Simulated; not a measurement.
## Run report: CH₆FGa, molecular dynamics (part 1 of 5)

The run: molecular dynamics of CH₆FGa. Method and program: RHF/def2-SVP.

It belongs to a series of runs on one base structure; here: dynamics from the highest image of the converged band. Figures and captions count atoms from 1; the log counts them from 0 in places.

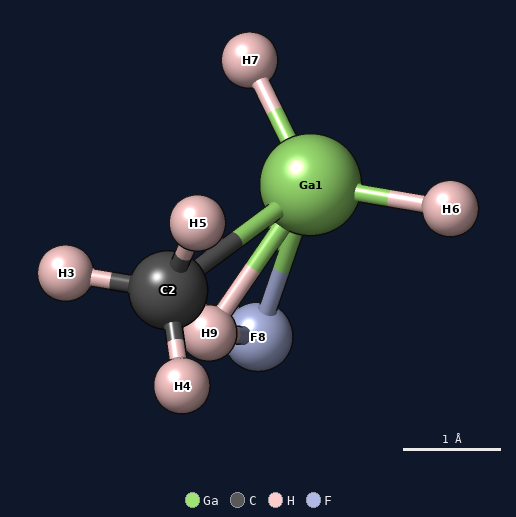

Figure 1. The structure as given in the input (ball-and-stick view, seen at a tilt; atoms are numbered from 1 in the order of the input). Sticks mark near contacts.

Input file
```yaml
crystal:
  periodic: [false, false, false]
  atoms:
    - { symbol: Ga, position_ang: [-0.033433, -0.189751, 0.060857] }
    - { symbol: C, position_ang: [-0.04138, -0.121103, 2.251175] }
    - { symbol: H, position_ang: [-0.992631, -0.128537, 2.785878] }
    - { symbol: H, position_ang: [0.749333, -0.497976, 2.90436] }
    - { symbol: H, position_ang: [0.211153, 0.937043, 2.09648] }
    - { symbol: H, position_ang: [1.400207, 0.023155, -0.513747] }
    - { symbol: H, position_ang: [-1.409147, 0.277248, -0.503708] }
    - { symbol: F, position_ang: [-0.188022, -2.101726, 0.665573] }
    - { symbol: H, position_ang: [-0.128379, -1.372653, 1.507633] }
basis:
  gaussian: { orbitals: def2-SVP }
hamiltonian:
  xc: hf
md:
  timestep: 0.5
  n_steps: 200
  ensemble: nve
  temperature: 100.0
  initial_velocities: maxwell_boltzmann
  seed: 8005
```

Launched with:
```bash
dft run input.yaml --threads 1 --pin off --max-ram 2048MiB --backend cpu --events-out ev --progress --plain --runs-dir out
```

The program's output
```
Engine: dft, aarch64-unknown-linux-gnu
Functional definition: HF
  exchange = exact_x
  correlation = 0
973 factors; integrals over basis functions are off by at most 3.2e-4 eV
mean field evaluation 1: about -56152.3879 eV, gradient 2.9e1 eV
mean field evaluation 2: about -56152.4174 eV, gradient 2.9e1 eV
mean field evaluation 4: about -56154.3939 eV, gradient 2.7e0 eV
mean field evaluation 8: about -56154.4196 eV, gradient 1.1e-4 eV
mean field -56154.41958620 eV, -2063.6368569600 hartree, gradient 1.8e-5 eV, S^2 0.000000; 0 other end points of the search recorded, 0 dependent functions left out
the calculation of the forces begins
reference -56154.41958620 eV, -2063.6368569600 hartree; 26, 26 occupied and 64, 64 virtual orbitals, 973 factors
md step     0: t =     0.00 fs  T =   100.0 K  F+E_penalty+E_count = -56154.41958620 eV  E_kin = 0.090482 eV  conserved = -56154.32910420 eV  (32 SCF iters)
these checks for a lower state are left out or cut short: starts, cluster_reference, orbital_swaps, neighbouring_geometries, increment
973 factors; integrals over basis functions are off by at most 3.2e-4 eV
mean field evaluation 16: about -56154.4180 eV, gradient 1.1e-5 eV
mean field -56154.41801610 eV, -2063.6367992602 hartree, gradient 1.1e-5 eV, S^2 0.000000; 0 other end points of the search recorded, 0 dependent functions left out
the calculation of the forces begins
reference -56154.41801610 eV, -2063.6367992602 hartree; 26, 26 occupied and 64, 64 virtual orbitals, 973 factors
md step     1: t =     0.50 fs  T =    98.3 K  F+E_penalty+E_count = -56154.41801610 eV  E_kin = 0.088923 eV  conserved = -56154.32909288 eV  (26 SCF iters)
[... from here on the SCF iterations and repeated set-up lines of each step are left out, up to the last step ...]
md step     2: t =     1.00 fs  T =    94.0 K  F+E_penalty+E_count = -56154.41408921 eV  E_kin = 0.085034 eV  conserved = -56154.32905537 eV  (25 SCF iters)
md step     3: t =     1.50 fs  T =    87.8 K  F+E_penalty+E_count = -56154.40841722 eV  E_kin = 0.079417 eV  conserved = -56154.32900052 eV  (26 SCF iters)
md step     4: t =     2.00 fs  T =    80.6 K  F+E_penalty+E_count = -56154.40188192 eV  E_kin = 0.072941 eV  conserved = -56154.32894067 eV  (24 SCF iters)
md step     5: t =     2.50 fs  T =    73.6 K  F+E_penalty+E_count = -56154.39544090 eV  E_kin = 0.066553 eV  conserved = -56154.32888811 eV  (24 SCF iters)
md step     6: t =     3.00 fs  T =    67.5 K  F+E_penalty+E_count = -56154.38993299 eV  E_kin = 0.061081 eV  conserved = -56154.32885224 eV  (24 SCF iters)
md step     7: t =     3.50 fs  T =    63.1 K  F+E_penalty+E_count = -56154.38592979 eV  E_kin = 0.057092 eV  conserved = -56154.32883763 eV  (24 SCF iters)
md step     8: t =     4.00 fs  T =    60.6 K  F+E_penalty+E_count = -56154.38366427 eV  E_kin = 0.054821 eV  conserved = -56154.32884329 eV  (25 SCF iters)
md step     9: t =     4.50 fs  T =    59.9 K  F+E_penalty+E_count = -56154.38304774 eV  E_kin = 0.054184 eV  conserved = -56154.32886326 eV  (26 SCF iters)
md step    10: t =     5.00 fs  T =    60.6 K  F+E_penalty+E_count = -56154.38376544 eV  E_kin = 0.054877 eV  conserved = -56154.32888845 eV  (26 SCF iters)
md step    11: t =     5.50 fs  T =    62.5 K  F+E_penalty+E_count = -56154.38542039 eV  E_kin = 0.056511 eV  conserved = -56154.32890955 eV  (26 SCF iters)
md step    12: t =     6.00 fs  T =    64.9 K  F+E_penalty+E_count = -56154.38767951 eV  E_kin = 0.058759 eV  conserved = -56154.32892025 eV  (26 SCF iters)
md step    13: t =     6.50 fs  T =    67.9 K  F+E_penalty+E_count = -56154.39037182 eV  E_kin = 0.061452 eV  conserved = -56154.32891966 eV  (26 SCF iters)
md step    14: t =     7.00 fs  T =    71.4 K  F+E_penalty+E_count = -56154.39350154 eV  E_kin = 0.064589 eV  conserved = -56154.32891260 eV  (25 SCF iters)
md step    15: t =     7.50 fs  T =    75.4 K  F+E_penalty+E_count = -56154.39717313 eV  E_kin = 0.068266 eV  conserved = -56154.32890740 eV  (33 SCF iters)
md step    16: t =     8.00 fs  T =    80.2 K  F+E_penalty+E_count = -56154.40146533 eV  E_kin = 0.072554 eV  conserved = -56154.32891160 eV  (34 SCF iters)
md step    17: t =     8.50 fs  T =    85.5 K  F+E_penalty+E_count = -56154.40632100 eV  E_kin = 0.077394 eV  conserved = -56154.32892677 eV  (34 SCF iters)
md step    18: t =     9.00 fs  T =    91.3 K  F+E_penalty+E_count = -56154.41151900 eV  E_kin = 0.082570 eV  conserved = -56154.32894876 eV  (34 SCF iters)
md step    19: t =     9.50 fs  T =    97.0 K  F+E_penalty+E_count = -56154.41674391 eV  E_kin = 0.087775 eV  conserved = -56154.32896871 eV  (33 SCF iters)
md step    20: t =    10.00 fs  T =   102.5 K  F+E_penalty+E_count = -56154.42172461 eV  E_kin = 0.092747 eV  conserved = -56154.32897798 eV  (32 SCF iters)
md step    21: t =    10.50 fs  T =   107.6 K  F+E_penalty+E_count = -56154.42637043 eV  E_kin = 0.097398 eV  conserved = -56154.32897255 eV  (33 SCF iters)
md step    22: t =    11.00 fs  T =   112.6 K  F+E_penalty+E_count = -56154.43083985 eV  E_kin = 0.101886 eV  conserved = -56154.32895425 eV  (33 SCF iters)
md step    23: t =    11.50 fs  T =   117.8 K  F+E_penalty+E_count = -56154.43551628 eV  E_kin = 0.106587 eV  conserved = -56154.32892941 eV  (32 SCF iters)
md step    24: t =    12.00 fs  T =   123.8 K  F+E_penalty+E_count = -56154.44091213 eV  E_kin = 0.112007 eV  conserved = -56154.32890512 eV  (32 SCF iters)
md step    25: t =    12.50 fs  T =   131.2 K  F+E_penalty+E_count = -56154.44755577 eV  E_kin = 0.118670 eV  conserved = -56154.32888548 eV  (32 SCF iters)
md step    26: t =    13.00 fs  T =   140.4 K  F+E_penalty+E_count = -56154.45591669 eV  E_kin = 0.127047 eV  conserved = -56154.32887001 eV  (32 SCF iters)
md step    27: t =    13.50 fs  T =   152.0 K  F+E_penalty+E_count = -56154.46639284 eV  E_kin = 0.137537 eV  conserved = -56154.32885585 eV  (32 SCF iters)
md step    28: t =    14.00 fs  T =   166.3 K  F+E_penalty+E_count = -56154.47933217 eV  E_kin = 0.150490 eV  conserved = -56154.32884258 eV  (32 SCF iters)
md step    29: t =    14.50 fs  T =   183.7 K  F+E_penalty+E_count = -56154.49502090 eV  E_kin = 0.166185 eV  conserved = -56154.32883593 eV  (32 SCF iters)
md step    30: t =    15.00 fs  T =   204.2 K  F+E_penalty+E_count = -56154.51358491 eV  E_kin = 0.184737 eV  conserved = -56154.32884755 eV  (32 SCF iters)
md step    31: t =    15.50 fs  T =   227.6 K  F+E_penalty+E_count = -56154.53482518 eV  E_kin = 0.205939 eV  conserved = -56154.32888617 eV  (32 SCF iters)
md step    32: t =    16.00 fs  T =   253.3 K  F+E_penalty+E_count = -56154.55811267 eV  E_kin = 0.229166 eV  conserved = -56154.32894675 eV  (32 SCF iters)
md step    33: t =    16.50 fs  T =   280.1 K  F+E_penalty+E_count = -56154.58248851 eV  E_kin = 0.253480 eV  conserved = -56154.32900857 eV  (33 SCF iters)
md step    34: t =    17.00 fs  T =   307.2 K  F+E_penalty+E_count = -56154.60699678 eV  E_kin = 0.277953 eV  conserved = -56154.32904394 eV  (33 SCF iters)
md step    35: t =    17.50 fs  T =   333.8 K  F+E_penalty+E_count = -56154.63110764 eV  E_kin = 0.302073 eV  conserved = -56154.32903417 eV  (33 SCF iters)
md step    36: t =    18.00 fs  T =   360.3 K  F+E_penalty+E_count = -56154.65499794 eV  E_kin = 0.326017 eV  conserved = -56154.32898046 eV  (33 SCF iters)
md step    37: t =    18.50 fs  T =   387.5 K  F+E_penalty+E_count = -56154.67952978 eV  E_kin = 0.350626 eV  conserved = -56154.32890361 eV  (32 SCF iters)
md step    38: t =    19.00 fs  T =   416.8 K  F+E_penalty+E_count = -56154.70592703 eV  E_kin = 0.377092 eV  conserved = -56154.32883551 eV  (32 SCF iters)
md step    39: t =    19.50 fs  T =   449.2 K  F+E_penalty+E_count = -56154.73527521 eV  E_kin = 0.406466 eV  conserved = -56154.32880901 eV  (32 SCF iters)
md step    40: t =    20.00 fs  T =   485.4 K  F+E_penalty+E_count = -56154.76800888 eV  E_kin = 0.439161 eV  conserved = -56154.32884803 eV  (32 SCF iters)
md step    41: t =    20.50 fs  T =   524.5 K  F+E_penalty+E_count = -56154.80354527 eV  E_kin = 0.474587 eV  conserved = -56154.32895815 eV  (32 SCF iters)
md step    42: t =    21.00 fs  T =   564.9 K  F+E_penalty+E_count = -56154.84021595 eV  E_kin = 0.511099 eV  conserved = -56154.32911694 eV  (33 SCF iters)
md step    43: t =    21.50 fs  T =   603.8 K  F+E_penalty+E_count = -56154.87564095 eV  E_kin = 0.546371 eV  conserved = -56154.32926956 eV  (34 SCF iters)
md step    44: t =    22.00 fs  T =   639.1 K  F+E_penalty+E_count = -56154.90758920 eV  E_kin = 0.578247 eV  conserved = -56154.32934264 eV  (31 SCF iters)
md step    45: t =    22.50 fs  T =   669.5 K  F+E_penalty+E_count = -56154.93508228 eV  E_kin = 0.605796 eV  conserved = -56154.32928610 eV  (31 SCF iters)
md step    46: t =    23.00 fs  T =   696.2 K  F+E_penalty+E_count = -56154.95909510 eV  E_kin = 0.629968 eV  conserved = -56154.32912736 eV  (31 SCF iters)
md step    47: t =    23.50 fs  T =   721.8 K  F+E_penalty+E_count = -56154.98208805 eV  E_kin = 0.653106 eV  conserved = -56154.32898175 eV  (32 SCF iters)
md step    48: t =    24.00 fs  T =   748.6 K  F+E_penalty+E_count = -56155.00628065 eV  E_kin = 0.677303 eV  conserved = -56154.32897728 eV  (32 SCF iters)
md step    49: t =    24.50 fs  T =   776.6 K  F+E_penalty+E_count = -56155.03180373 eV  E_kin = 0.702663 eV  conserved = -56154.32914024 eV  (31 SCF iters)
md step    50: t =    25.00 fs  T =   803.5 K  F+E_penalty+E_count = -56155.05634651 eV  E_kin = 0.726981 eV  conserved = -56154.32936517 eV  (31 SCF iters)
md step    51: t =    25.50 fs  T =   825.8 K  F+E_penalty+E_count = -56155.07671597 eV  E_kin = 0.747212 eV  conserved = -56154.32950414 eV  (31 SCF iters)
md step    52: t =    26.00 fs  T =   841.7 K  F+E_penalty+E_count = -56155.09102397 eV  E_kin = 0.761544 eV  conserved = -56154.32948023 eV  (31 SCF iters)
md step    53: t =    26.50 fs  T =   851.6 K  F+E_penalty+E_count = -56155.09985319 eV  E_kin = 0.770531 eV  conserved = -56154.32932176 eV  (31 SCF iters)
md step    54: t =    27.00 fs  T =   858.4 K  F+E_penalty+E_count = -56155.10583677 eV  E_kin = 0.776714 eV  conserved = -56154.32912245 eV  (31 SCF iters)
md step    55: t =    27.50 fs  T =   865.6 K  F+E_penalty+E_count = -56155.11220758 eV  E_kin = 0.783225 eV  conserved = -56154.32898218 eV  (31 SCF iters)
md step    56: t =    28.00 fs  T =   875.6 K  F+E_penalty+E_count = -56155.12121424 eV  E_kin = 0.792247 eV  conserved = -56154.32896691 eV  (31 SCF iters)
md step    57: t =    28.50 fs  T =   888.6 K  F+E_penalty+E_count = -56155.13306849 eV  E_kin = 0.803981 eV  conserved = -56154.32908770 eV  (31 SCF iters)
md step    58: t =    29.00 fs  T =   902.4 K  F+E_penalty+E_count = -56155.14578094 eV  E_kin = 0.816488 eV  conserved = -56154.32929338 eV  (31 SCF iters)
md step    59: t =    29.50 fs  T =   913.5 K  F+E_penalty+E_count = -56155.15599758 eV  E_kin = 0.826517 eV  conserved = -56154.32948029 eV  (31 SCF iters)
md step    60: t =    30.00 fs  T =   918.5 K  F+E_penalty+E_count = -56155.16064017 eV  E_kin = 0.831105 eV  conserved = -56154.32953494 eV  (31 SCF iters)
md step    61: t =    30.50 fs  T =   916.5 K  F+E_penalty+E_count = -56155.15865080 eV  E_kin = 0.829241 eV  conserved = -56154.32940932 eV  (31 SCF iters)
md step    62: t =    31.00 fs  T =   909.0 K  F+E_penalty+E_count = -56155.15169510 eV  E_kin = 0.822513 eV  conserved = -56154.32918191 eV  (30 SCF iters)
md step    63: t =    31.50 fs  T =   899.6 K  F+E_penalty+E_count = -56155.14297770 eV  E_kin = 0.813955 eV  conserved = -56154.32902304 eV  (31 SCF iters)
md step    64: t =    32.00 fs  T =   890.5 K  F+E_penalty+E_count = -56155.13475755 eV  E_kin = 0.805705 eV  conserved = -56154.32905222 eV  (31 SCF iters)
md step    65: t =    32.50 fs  T =   881.3 K  F+E_penalty+E_count = -56155.12662408 eV  E_kin = 0.797399 eV  conserved = -56154.32922475 eV  (33 SCF iters)
md step    66: t =    33.00 fs  T =   869.5 K  F+E_penalty+E_count = -56155.11614198 eV  E_kin = 0.786764 eV  conserved = -56154.32937802 eV  (30 SCF iters)
md step    67: t =    33.50 fs  T =   853.0 K  F+E_penalty+E_count = -56155.10121045 eV  E_kin = 0.771829 eV  conserved = -56154.32938114 eV  (29 SCF iters)
md step    68: t =    34.00 fs  T =   832.0 K  F+E_penalty+E_count = -56155.08199814 eV  E_kin = 0.752772 eV  conserved = -56154.32922606 eV  (30 SCF iters)
md step    69: t =    34.50 fs  T =   809.1 K  F+E_penalty+E_count = -56155.06108239 eV  E_kin = 0.732080 eV  conserved = -56154.32900256 eV  (31 SCF iters)
md step    70: t =    35.00 fs  T =   788.3 K  F+E_penalty+E_count = -56155.04208082 eV  E_kin = 0.713257 eV  conserved = -56154.32882374 eV  (31 SCF iters)
md step    71: t =    35.50 fs  T =   772.7 K  F+E_penalty+E_count = -56155.02787990 eV  E_kin = 0.699113 eV  conserved = -56154.32876723 eV  (31 SCF iters)
md step    72: t =    36.00 fs  T =   763.2 K  F+E_penalty+E_count = -56155.01938999 eV  E_kin = 0.690540 eV  conserved = -56154.32884988 eV  (31 SCF iters)
md step    73: t =    36.50 fs  T =   758.4 K  F+E_penalty+E_count = -56155.01527082 eV  E_kin = 0.686247 eV  conserved = -56154.32902382 eV  (31 SCF iters)
md step    74: t =    37.00 fs  T =   755.4 K  F+E_penalty+E_count = -56155.01270599 eV  E_kin = 0.683518 eV  conserved = -56154.32918823 eV  (31 SCF iters)
md step    75: t =    37.50 fs  T =   751.3 K  F+E_penalty+E_count = -56155.00900680 eV  E_kin = 0.679779 eV  conserved = -56154.32922826 eV  (31 SCF iters)
md step    76: t =    38.00 fs  T =   745.2 K  F+E_penalty+E_count = -56155.00339286 eV  E_kin = 0.674306 eV  conserved = -56154.32908688 eV  (30 SCF iters)
md step    77: t =    38.50 fs  T =   739.4 K  F+E_penalty+E_count = -56154.99783078 eV  E_kin = 0.668996 eV  conserved = -56154.32883509 eV  (31 SCF iters)
md step    78: t =    39.00 fs  T =   737.5 K  F+E_penalty+E_count = -56154.99593415 eV  E_kin = 0.667278 eV  conserved = -56154.32865660 eV  (31 SCF iters)
md step    79: t =    39.50 fs  T =   742.2 K  F+E_penalty+E_count = -56155.00025149 eV  E_kin = 0.671545 eV  conserved = -56154.32870623 eV  (31 SCF iters)
md step    80: t =    40.00 fs  T =   752.7 K  F+E_penalty+E_count = -56155.01002452 eV  E_kin = 0.681062 eV  conserved = -56154.32896298 eV  (31 SCF iters)
md step    81: t =    40.50 fs  T =   765.1 K  F+E_penalty+E_count = -56155.02150484 eV  E_kin = 0.692261 eV  conserved = -56154.32924423 eV  (30 SCF iters)
md step    82: t =    41.00 fs  T =   775.0 K  F+E_penalty+E_count = -56155.03060886 eV  E_kin = 0.701239 eV  conserved = -56154.32937024 eV  (30 SCF iters)
md step    83: t =    41.50 fs  T =   780.6 K  F+E_penalty+E_count = -56155.03559274 eV  E_kin = 0.706301 eV  conserved = -56154.32929166 eV  (31 SCF iters)
md step    84: t =    42.00 fs  T =   783.3 K  F+E_penalty+E_count = -56155.03783401 eV  E_kin = 0.708747 eV  conserved = -56154.32908697 eV  (30 SCF iters)
md step    85: t =    42.50 fs  T =   786.6 K  F+E_penalty+E_count = -56155.04065121 eV  E_kin = 0.711771 eV  conserved = -56154.32887995 eV  (33 SCF iters)
md step    86: t =    43.00 fs  T =   794.1 K  F+E_penalty+E_count = -56155.04732136 eV  E_kin = 0.718535 eV  conserved = -56154.32878648 eV  (32 SCF iters)
md step    87: t =    43.50 fs  T =   807.4 K  F+E_penalty+E_count = -56155.05935988 eV  E_kin = 0.730513 eV  conserved = -56154.32884727 eV  (33 SCF iters)
md step    88: t =    44.00 fs  T =   825.3 K  F+E_penalty+E_count = -56155.07580836 eV  E_kin = 0.746773 eV  conserved = -56154.32903493 eV  (32 SCF iters)
md step    89: t =    44.50 fs  T =   844.8 K  F+E_penalty+E_count = -56155.09368133 eV  E_kin = 0.764427 eV  conserved = -56154.32925443 eV  (32 SCF iters)
md step    90: t =    45.00 fs  T =   862.2 K  F+E_penalty+E_count = -56155.10948120 eV  E_kin = 0.780105 eV  conserved = -56154.32937576 eV  (32 SCF iters)
md step    91: t =    45.50 fs  T =   875.2 K  F+E_penalty+E_count = -56155.12118543 eV  E_kin = 0.791875 eV  conserved = -56154.32931063 eV  (32 SCF iters)
md step    92: t =    46.00 fs  T =   884.6 K  F+E_penalty+E_count = -56155.12954413 eV  E_kin = 0.800435 eV  conserved = -56154.32910932 eV  (32 SCF iters)
md step    93: t =    46.50 fs  T =   893.5 K  F+E_penalty+E_count = -56155.13742732 eV  E_kin = 0.808495 eV  conserved = -56154.32893248 eV  (32 SCF iters)
md step    94: t =    47.00 fs  T =   904.5 K  F+E_penalty+E_count = -56155.14736992 eV  E_kin = 0.818426 eV  conserved = -56154.32894351 eV  (32 SCF iters)
md step    95: t =    47.50 fs  T =   917.4 K  F+E_penalty+E_count = -56155.15919308 eV  E_kin = 0.830051 eV  conserved = -56154.32914222 eV  (33 SCF iters)
md step    96: t =    48.00 fs  T =   929.1 K  F+E_penalty+E_count = -56155.17000757 eV  E_kin = 0.840644 eV  conserved = -56154.32936356 eV  (32 SCF iters)
md step    97: t =    48.50 fs  T =   936.3 K  F+E_penalty+E_count = -56155.17660788 eV  E_kin = 0.847169 eV  conserved = -56154.32943929 eV  (32 SCF iters)
md step    98: t =    49.00 fs  T =   937.9 K  F+E_penalty+E_count = -56155.17797865 eV  E_kin = 0.848652 eV  conserved = -56154.32932670 eV  (32 SCF iters)
md step    99: t =    49.50 fs  T =   935.9 K  F+E_penalty+E_count = -56155.17594231 eV  E_kin = 0.846828 eV  conserved = -56154.32911413 eV  (33 SCF iters)
md step   100: t =    50.00 fs  T =   933.8 K  F+E_penalty+E_count = -56155.17386348 eV  E_kin = 0.844933 eV  conserved = -56154.32893001 eV  (33 SCF iters)
md step   101: t =    50.50 fs  T =   934.8 K  F+E_penalty+E_count = -56155.17465588 eV  E_kin = 0.845788 eV  conserved = -56154.32886796 eV  (33 SCF iters)
md step   102: t =    51.00 fs  T =   939.8 K  F+E_penalty+E_count = -56155.17927535 eV  E_kin = 0.850318 eV  conserved = -56154.32895691 eV  (33 SCF iters)
md step   103: t =    51.50 fs  T =   947.3 K  F+E_penalty+E_count = -56155.18627636 eV  E_kin = 0.857127 eV  conserved = -56154.32914938 eV  (33 SCF iters)
md step   104: t =    52.00 fs  T =   954.0 K  F+E_penalty+E_count = -56155.19256035 eV  E_kin = 0.863220 eV  conserved = -56154.32933989 eV  (33 SCF iters)
md step   105: t =    52.50 fs  T =   956.7 K  F+E_penalty+E_count = -56155.19506416 eV  E_kin = 0.865662 eV  conserved = -56154.32940167 eV  (32 SCF iters)
md step   106: t =    53.00 fs  T =   954.3 K  F+E_penalty+E_count = -56155.19273064 eV  E_kin = 0.863468 eV  conserved = -56154.32926233 eV  (31 SCF iters)
md step   107: t =    53.50 fs  T =   948.9 K  F+E_penalty+E_count = -56155.18757006 eV  E_kin = 0.858585 eV  conserved = -56154.32898538 eV  (33 SCF iters)
md step   108: t =    54.00 fs  T =   944.8 K  F+E_penalty+E_count = -56155.18365061 eV  E_kin = 0.854887 eV  conserved = -56154.32876401 eV  (34 SCF iters)
md step   109: t =    54.50 fs  T =   945.4 K  F+E_penalty+E_count = -56155.18421109 eV  E_kin = 0.855435 eV  conserved = -56154.32877610 eV  (33 SCF iters)
md step   110: t =    55.00 fs  T =   950.5 K  F+E_penalty+E_count = -56155.18906224 eV  E_kin = 0.860049 eV  conserved = -56154.32901365 eV  (33 SCF iters)
md step   111: t =    55.50 fs  T =   956.4 K  F+E_penalty+E_count = -56155.19467834 eV  E_kin = 0.865382 eV  conserved = -56154.32929603 eV  (33 SCF iters)
md step   112: t =    56.00 fs  T =   958.7 K  F+E_penalty+E_count = -56155.19688267 eV  E_kin = 0.867453 eV  conserved = -56154.32942945 eV  (32 SCF iters)
```

The run behind this (9 atoms in its input) took 5.2 min (wall time) on one thread of Arm Neoverse V2, with a peak memory of 0.17 GiB. The host was shared, so the time is rough. The program was a development build.
